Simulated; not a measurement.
# CH$_{2}$FIn$_{2}$ (doublet): what the fields show

```xyz
6

C    -1.4372   -0.9362   -0.0269
F    -0.4994   -0.4740    2.7838
In    0.0518    0.6310    0.9495
In   -1.9128   -2.0023    2.0380
H    -2.3214   -0.4777   -0.5136
H    -0.9653   -1.5994   -0.7796
```

Geometry: B3LYP-D3(BJ)/def2-SVP; core potentials replace the inner electrons of In.

Theory: isolated molecule in a Gaussian basis; Kohn-Sham density functional theory, functional PBE0.

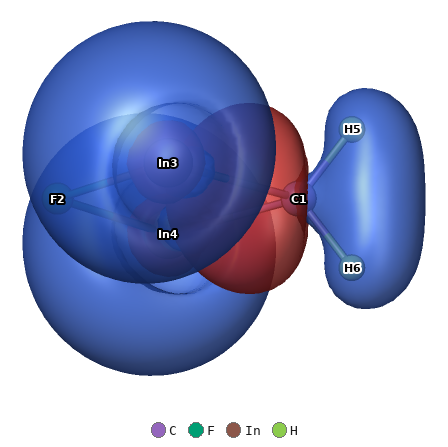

Figure 1. The HOMO−1 (α) at ±0.08 Å⁻³ᐟ² (red and blue are the two phases), seen from one side.

What is the character of this orbital?

It lies mainly on In4 (about 35 %), In3 (about 35 %) and C1 (about 25 %). Its energy is −6.44 eV.

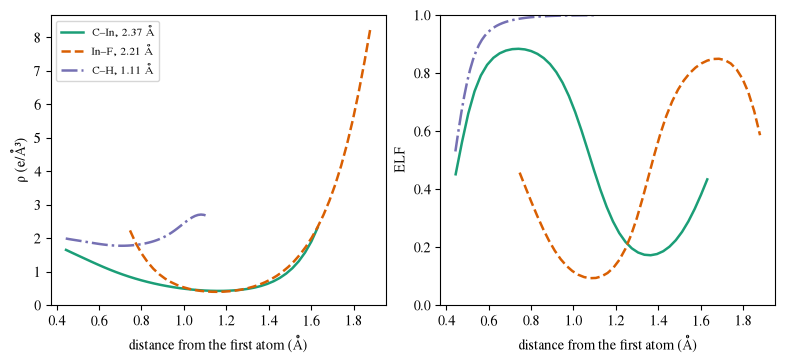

Figure 2. Electron density and electron localisation function along straight lines between neighbouring atoms. The curves leave out the atomic cores.

What can be read from the curves?

C–In (2.37 Å): the density is about 0.43 e/Å³ at the midpoint; the ELF peaks at about 0.90 in the valence shell of C, 0.7 Å from its nucleus, and drops to about 0.15 between the two atoms.
In–F (2.21 Å): ρ at the midpoint is about 0.41 e/Å³; the ELF is about 0.10 at the midpoint.
C–H (1.11 Å): ρ is about 1.9 e/Å³ halfway; the ELF climbs to about 1 towards the hydrogen, as it does in any bond to H; an ordinary covalent bond to hydrogen.

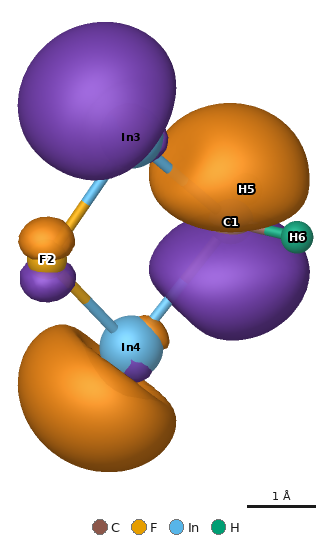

Figure 3. The LUMO (β) at ±0.1 Å⁻³ᐟ² (orange and purple are the two phases), seen at a tilt.

Describe this orbital and give its energy.

It lies mainly on C1 (about 35 %), In3 (about 30 %) and In4 (about 30 %). Its energy is −2.83 eV.

Cost: the run behind this (6 atoms in its input) took 15 s (wall time) on 2 threads of Arm Neoverse V2. The command was `dft run input.yaml --threads 2 --pin off --max-ram 4350MiB --events-out events.jsonl --progress --plain --runs-dir runs`. The host was shared, and the program was a development build.
